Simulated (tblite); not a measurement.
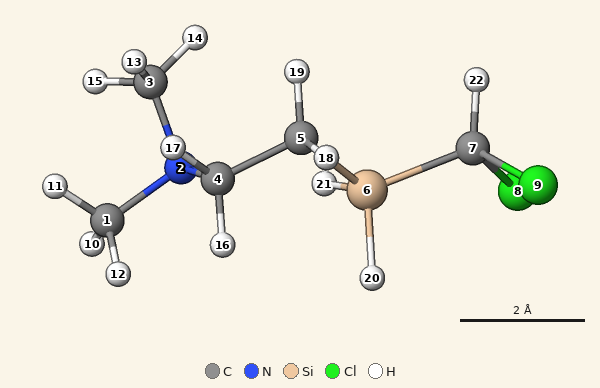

Fig. 1: The input geometry (ball-and-stick view, seen at a tilt; atoms are numbered from 1 in the order of the input).

**Run report: C5H13Cl2NSi, geometry relaxation**

System: C5H13Cl2NSi, SMILES CN(C)CC[SiH2]C(Cl)Cl.
Method: GFN2-xTB geometry optimisation, gas phase (tblite 0.8.0).

It belongs to a series of runs on one base structure; here: H on C replaced by NMe2.

### The input
```
{"job": {"kind": "relax", "xc": "GFN2-xTB", "basis": "xTB"}, "charge": 0, "multiplicity": 1}
C     -2.213300    -0.085300    -1.535000
N     -1.268500     0.268300    -0.461500
C     -2.077900     0.394100     0.764800
C     -0.524300    -0.993400    -0.275400
C      0.638400    -0.846500     0.684900
Si     1.753200     0.437200    -0.117400
C      3.239000     0.870700     0.892300
Cl     3.968700     2.319900     0.129000
Cl     4.530100    -0.385800     0.782900
H     -2.458800     0.817600    -2.131100
H     -3.129800    -0.513500    -1.120000
H     -1.776100    -0.818400    -2.221000
H     -2.315500    -0.596500     1.199200
H     -1.589200     0.996300     1.544800
H     -3.009700     0.950500     0.457000
H     -0.176200    -1.305600    -1.256000
H     -1.281200    -1.687600     0.173900
H      1.204800    -1.827900     0.643100
H      0.302200    -0.560200     1.676800
H      2.212500    -0.153000    -1.398900
H      0.931300     1.660100    -0.397700
H      3.029800     1.078600     1.964300
```

The first line tells a small driver script what to run in tblite; the rest is the geometry in Å.

Hardware: 1 CPU thread, shared host.

Launch command:
```bash
OMP_NUM_THREADS=1 python <driver script> task.json out
```

### What the program printed
```
step      E/eV     max force
  0    -844.67928    2.201
  1    -844.92929    0.954
  2    -845.02894    0.852
  3    -845.10932    0.813
  4    -845.19414    0.656
  5    -845.26596    0.581
  6    -845.30902    0.506
  7    -845.33922    0.381
  8    -845.36654    0.537
  9    -845.39090    0.477
 10    -845.41262    0.335
 11    -845.43043    0.297
 12    -845.44365    0.261
 13    -845.45290    0.257
 14    -845.45922    0.180
 15    -845.46421    0.191
 16    -845.46884    0.239
 17    -845.47345    0.192
 18    -845.47888    0.173
 19    -845.48507    0.212
 20    -845.49124    0.216
 21    -845.49728    0.204
 22    -845.50352    0.264
 23    -845.50959    0.220
 24    -845.51479    0.171
 25    -845.51905    0.155
 26    -845.52337    0.173
 27    -845.52889    0.207
 28    -845.53537    0.265
 29    -845.54174    0.245
 30    -845.54751    0.147
 31    -845.55295    0.179
 32    -845.55808    0.173
 33    -845.56245    0.175
 34    -845.56569    0.105
 35    -845.56851    0.143
 36    -845.57176    0.146
 37    -845.57504    0.218
 38    -845.57722    0.251
 39    -845.58080    0.162
 40    -845.58429    0.131
 41    -845.58705    0.160
 42    -845.58935    0.132
 43    -845.59067    0.087
 44    -845.59156    0.067
 45    -845.59249    0.099
 46    -845.59333    0.077
 47    -845.59386    0.057
 48    -845.59415    0.033
 49    -845.59440    0.051
 50    -845.59471    0.057
 51    -845.59506    0.057
 52    -845.59546    0.050
 53    -845.59594    0.052
 54    -845.59659    0.073
 55    -845.59745    0.099
 56    -845.59846    0.100
 57    -845.59942    0.062
 58    -845.60017    0.064
 59    -845.60069    0.056
 60    -845.60111    0.049
 61    -845.60156    0.063
 62    -845.60206    0.062
 63    -845.60270    0.073
 64    -845.60337    0.057
 65    -845.60402    0.057
 66    -845.60467    0.065
 67    -845.60540    0.058
 68    -845.60613    0.054
 69    -845.60676    0.063
 70    -845.60726    0.053
 71    -845.60771    0.048
 72    -845.60817    0.053
 73    -845.60861    0.050
 74    -845.60916    0.059
 75    -845.60979    0.070
 76    -845.61049    0.061
 77    -845.61115    0.055
 78    -845.61179    0.057
 79    -845.61254    0.089
 80    -845.61349    0.101
 81    -845.61454    0.077
 82    -845.61547    0.063
 83    -845.61626    0.056
 84    -845.61699    0.104
 85    -845.61803    0.088
 86    -845.61964    0.086
 87    -845.62122    0.110
 88    -845.62286    0.131
 89    -845.62498    0.131
 90    -845.62706    0.123
 91    -845.62908    0.129
 92    -845.63132    0.103
 93    -845.63307    0.097
 94    -845.63536    0.069
 95    -845.63735    0.069
 96    -845.63863    0.066
 97    -845.63987    0.093
 98    -845.64137    0.110
 99    -845.64318    0.107
100    -845.64516    0.126
101    -845.64700    0.127
102    -845.64893    0.093
103    -845.65081    0.088
104    -845.65319    0.118
105    -845.65619    0.148
106    -845.65965    0.140
107    -845.66302    0.134
108    -845.66598    0.129
109    -845.66870    0.108
110    -845.67119    0.146
111    -845.67333    0.175
112    -845.67629    0.139
113    -845.68007    0.098
114    -845.68277    0.142
115    -845.68619    0.143
116    -845.68922    0.126
117    -845.69196    0.102
118    -845.69458    0.124
119    -845.69769    0.146
120    -845.70083    0.103
121    -845.70245    0.125
122    -845.70435    0.078
123    -845.70528    0.059
124    -845.70606    0.051
125    -845.70642    0.040
126    -845.70669    0.032
127    -845.70685    0.030
128    -845.70699    0.023
129    -845.70712    0.022
130    -845.70722    0.020
131    -845.70731    0.018
132    -845.70736    0.017
133    -845.70740    0.014
134    -845.70745    0.015
135    -845.70750    0.025
136    -845.70756    0.028
137    -845.70763    0.020
138    -845.70769    0.020
139    -845.70774    0.016
140    -845.70780    0.024
141    -845.70785    0.026
142    -845.70790    0.017
143    -845.70794    0.015
144    -845.70798    0.019
145    -845.70803    0.025
146    -845.70810    0.028
147    -845.70818    0.025
148    -845.70826    0.016
149    -845.70832    0.015
150    -845.70837    0.019
151    -845.70842    0.017
152    -845.70845    0.009
```

### Trajectory as extended XYZ (Å, eV, eV/Å), 5 of the 153 frames kept, from step=0 to step=152
```
22
Properties=species:S:1:pos:R:3:forces:R:3 step=0 energy=-844.67928
C    -2.2133   -0.0853   -1.5350   -0.1240   0.8760  -0.6570
N    -1.2685    0.2683   -0.4615   -0.7420  -1.8170   0.4560
C    -2.0779    0.3941    0.7648   -0.6220   1.4590  -0.3240
C    -0.5243   -0.9934   -0.2754   -0.3950   0.3130   0.7900
C     0.6384   -0.8465    0.6849    0.8990  -0.8390  -0.6680
Si    1.7532    0.4372   -0.1174   -1.5290   0.2530  -1.5630
C     3.2390    0.8707    0.8923    1.5410   0.4490   0.9010
Cl    3.9687    2.3199    0.1290   -0.2620  -0.0360   0.3570
Cl    4.5301   -0.3858    0.7829   -0.5320   0.1140   0.2760
H    -2.4588    0.8176   -2.1311    0.0130  -0.3850   0.4220
H    -3.1298   -0.5135   -1.1200   -0.0390  -0.0360  -0.2210
H    -1.7761   -0.8184   -2.2210   -0.1270   0.2930   0.0590
H    -2.3155   -0.5965    1.1992   -0.2750   0.4930  -0.1480
H    -1.5892    0.9963    1.5448    0.0830  -0.1880  -0.4040
H    -3.0097    0.9505    0.4570    0.7590  -0.5510   0.6680
H    -0.1762   -1.3056   -1.2560    0.1810  -0.2770   0.2140
H    -1.2812   -1.6876    0.1739    0.7310  -0.4190  -0.6680
H     1.2048   -1.8279    0.6431   -0.7630   0.9240   0.6670
H     0.3022   -0.5602    1.6768    0.1090  -0.4260   0.0170
H     2.2125   -0.1530   -1.3989    0.0770   0.2070   0.2700
H     0.9313    1.6601   -0.3977    0.5570  -0.3730   0.2200
H     3.0298    1.0786    1.9643    0.4590  -0.0330  -0.6640
22
Properties=species:S:1:pos:R:3:forces:R:3 step=38 energy=-845.57722
C    -2.2440   -0.1511   -1.5678   -0.0200  -0.0020   0.0990
N    -1.3188    0.0220   -0.4658    0.0450  -0.0430  -0.0510
C    -2.0045    0.4848    0.7245    0.0840  -0.0270  -0.0960
C    -0.5619   -1.1825   -0.1831    0.0020  -0.0690   0.0100
C     0.6945   -0.8601    0.6091    0.0430   0.0220   0.0400
Si    1.6237    0.5456   -0.2573    0.1860   0.0750   0.1510
C     3.1625    0.8977    0.8745   -0.0470  -0.0440  -0.0060
Cl    4.0684    2.2834    0.2473    0.0000   0.0280  -0.0200
Cl    4.2180   -0.5302    0.8961    0.0020  -0.0250  -0.0040
H    -2.7307    0.7982   -1.7623   -0.0290   0.1740  -0.0770
H    -3.0312   -0.8885   -1.3625    0.0000  -0.1380   0.0400
H    -1.7025   -0.4535   -2.4600    0.0620  -0.0220  -0.0130
H    -2.6287   -0.3061    1.1709   -0.0520   0.0950   0.0040
H    -1.2667    0.8088    1.4530   -0.0200   0.0120   0.0690
H    -2.6260    1.3348    0.4628   -0.0890   0.0640   0.0390
H    -0.2609   -1.6306   -1.1302   -0.0290   0.0080  -0.0790
H    -1.1738   -1.9187    0.3609   -0.0900  -0.1290   0.0220
H     1.2946   -1.7642    0.6988    0.0940  -0.0130  -0.0790
H     0.4399   -0.5758    1.6300   -0.0450   0.0260   0.0170
H     2.1778    0.1597   -1.5531   -0.0330  -0.0250  -0.0080
H     0.9221    1.8228   -0.3039   -0.0650   0.0210  -0.0120
H     2.9380    1.1229    1.9172   -0.0020   0.0120  -0.0450
22
Properties=species:S:1:pos:R:3:forces:R:3 step=76 energy=-845.61049
C    -2.2057   -0.1900   -1.5793    0.0190   0.0030  -0.0230
N    -1.2741   -0.0075   -0.4846   -0.0100   0.0110   0.0200
C    -1.9528    0.5432    0.6712   -0.0300   0.0310   0.0090
C    -0.5674   -1.2360   -0.1625   -0.0020   0.0030   0.0270
C     0.6956   -0.9261    0.6325    0.0140  -0.0170   0.0130
Si    1.5315    0.5928   -0.1379   -0.0490  -0.0120  -0.0340
C     3.1622    0.9147    0.8561    0.0360   0.0180   0.0020
Cl    4.0223    2.2658    0.0880   -0.0090  -0.0400   0.0190
Cl    4.2051   -0.5238    0.8653   -0.0400   0.0340  -0.0300
H    -2.6819    0.7619   -1.8109    0.0380   0.0040   0.0140
H    -2.9955   -0.9232   -1.3521    0.0220  -0.0010   0.0190
H    -1.6590   -0.5283   -2.4574   -0.0060   0.0040  -0.0270
H    -2.7768   -0.0996    1.0212    0.0320  -0.0010  -0.0130
H    -1.2441    0.6752    1.4845   -0.0170   0.0150  -0.0150
H    -2.3637    1.5182    0.4098    0.0080  -0.0190   0.0040
H    -0.2784   -1.7012   -1.1070    0.0150   0.0060   0.0040
H    -1.2178   -1.9459    0.3765    0.0120  -0.0360   0.0280
H     1.3541   -1.7942    0.6143    0.0010  -0.0060  -0.0070
H     0.4587   -0.7458    1.6815   -0.0260  -0.0120  -0.0060
H     1.9605    0.3269   -1.5095   -0.0190   0.0120   0.0060
H     0.7890    1.8426    0.0009    0.0160   0.0120  -0.0040
H     3.0278    1.1995    1.8985   -0.0070  -0.0100  -0.0030
22
Properties=species:S:1:pos:R:3:forces:R:3 step=114 energy=-845.68277
C    -1.7643   -0.1013   -1.6663   -0.0080   0.0250  -0.0050
N    -1.0912   -0.0542   -0.3815   -0.0800   0.0110  -0.0480
C    -1.9263    0.5475    0.6380   -0.0010  -0.0020  -0.0310
C    -0.5973   -1.3540    0.0634    0.0250   0.0190  -0.0210
C     0.6612   -1.0287    0.8472    0.0220   0.0100   0.0250
Si    1.1439    0.6271    0.0283    0.1110  -0.0480   0.0740
C     2.9944    0.8989    0.5956   -0.0840  -0.0700   0.0090
Cl    3.6661    2.3328   -0.1923   -0.0300   0.0230  -0.0230
Cl    3.9348   -0.5271    0.1172    0.0800   0.0070  -0.0130
H    -1.9957    0.9116   -1.9995    0.0480  -0.0420   0.0720
H    -2.7015   -0.6751   -1.6290    0.0680   0.0080   0.0160
H    -1.0982   -0.5618   -2.3959   -0.0510   0.0530   0.0200
H    -2.8332   -0.0394    0.8247   -0.0390  -0.0230   0.0010
H    -1.3536    0.6204    1.5582   -0.0740  -0.0130   0.0420
H    -2.2180    1.5493    0.3348    0.0160   0.0640  -0.0570
H    -0.3397   -1.9427   -0.8151    0.0320  -0.0270  -0.0480
H    -1.3540   -1.9074    0.6317   -0.0020  -0.0270   0.0370
H     1.4132   -1.8075    0.7569    0.0060  -0.0040  -0.0380
H     0.4457   -0.9323    1.9096    0.0240   0.0820   0.0170
H     1.3085    0.5764   -1.4182   -0.0310  -0.0610  -0.0500
H     0.5244    1.8516    0.5294   -0.0050   0.0340   0.0310
H     3.1704    1.0354    1.6620   -0.0280  -0.0190  -0.0110
22
Properties=species:S:1:pos:R:3:forces:R:3 step=152 energy=-845.70845
C    -1.6791   -0.0759   -1.6568    0.0030  -0.0040   0.0070
N    -1.0847   -0.0593   -0.3360    0.0020   0.0040   0.0020
C    -1.9778    0.5544    0.6252    0.0020   0.0020  -0.0040
C    -0.6117   -1.3648    0.1233   -0.0030   0.0060   0.0000
C     0.6606   -1.0465    0.8905   -0.0030  -0.0030  -0.0020
Si    1.1301    0.5890    0.0345    0.0000  -0.0070   0.0060
C     2.9916    0.8783    0.5284   -0.0060  -0.0060   0.0030
Cl    3.5402    2.3986   -0.1948    0.0000   0.0070   0.0000
Cl    3.9921   -0.4522   -0.0831   -0.0030   0.0010  -0.0010
H    -1.9246    0.9440   -1.9492    0.0000  -0.0040   0.0050
H    -2.5914   -0.6839   -1.6956   -0.0030   0.0020  -0.0050
H    -0.9589   -0.4735   -2.3686   -0.0020  -0.0040  -0.0080
H    -2.9406    0.0313    0.6819   -0.0030  -0.0030   0.0040
H    -1.5129    0.5428    1.6073    0.0010  -0.0010   0.0020
H    -2.1578    1.5897    0.3402    0.0010   0.0020  -0.0040
H    -0.3699   -1.9706   -0.7502    0.0020   0.0020   0.0070
H    -1.3706   -1.8974    0.7083    0.0020   0.0030  -0.0020
H     1.4014   -1.8362    0.8032    0.0040   0.0040  -0.0010
H     0.4637   -0.9113    1.9525   -0.0030   0.0010  -0.0040
H     1.2516    0.4900   -1.4167    0.0020   0.0020  -0.0060
H     0.5313    1.8161    0.5623    0.0050  -0.0030   0.0030
H     3.2070    0.9567    1.5927    0.0020  -0.0010   0.0000
```

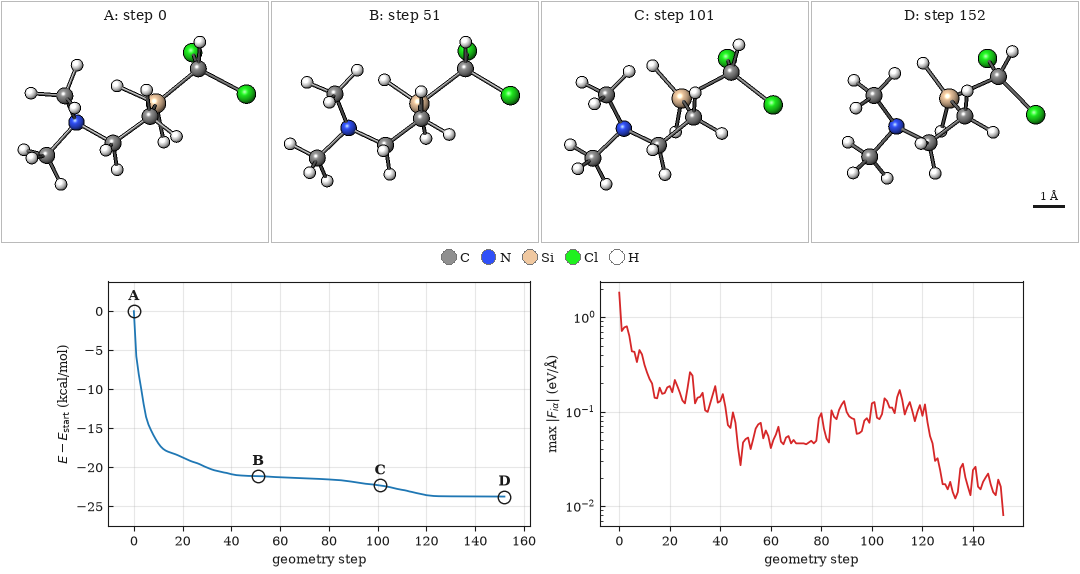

Fig. 2: Frames of the relaxation (ball-and-stick view, seen at an oblique angle) above the curves, on which the letters mark them (steps are counted from 0).

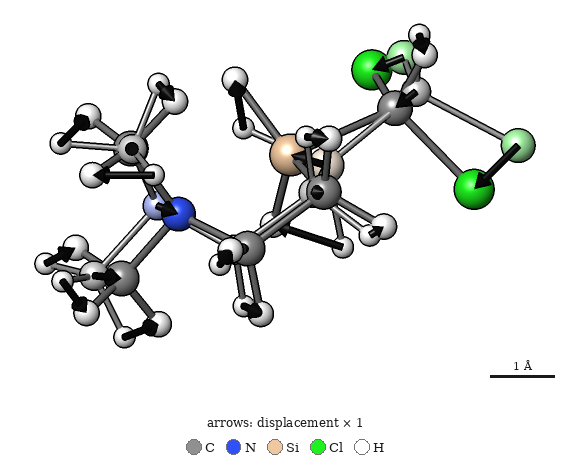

Fig. 3: Start (faint) and end (solid) with the displacements as black arrows, at true length (ball-and-stick view, seen at an oblique angle). The two geometries are laid on each other by the best rigid fit. After 152 geometry steps the energy has fallen by 23.7 kcal/mol. Largest force component: 1.8 eV/Å at the start, 0.008 eV/Å at the end. The largest move after the best rigid fit is that of H20, 1.15 Å. Largest moves by element: H 1.15 Å, Cl 1.00 Å, Si 0.66 Å, C 0.56 Å, N 0.40 Å. Among the contacts that change: Si6–C7 1.848 → 1.948 Å, C3–H15 1.128 → 1.089 Å, Si6–H21 1.500 → 1.464 Å, C7–Cl9 1.805 → 1.773 Å. Among the angles that change: C1–N2–C4 102.1° → 114.1°, C7–Si6–H21 110.6° → 100.1°, C5–Si6–C7 113.8° → 104.4°. (Atoms are counted from 1 in the order of the input.)

### Results in brief

```json
{"quantity": "outcome", "value": "converged"}
{"quantity": "total energy", "value": "−845.7084 eV"}
{"quantity": "wall time", "value": "3.1 s"}
{"quantity": "peak memory", "value": "0.18 GiB"}
```

Hardware: one thread of Arm Neoverse N1. The machine was shared with other jobs.
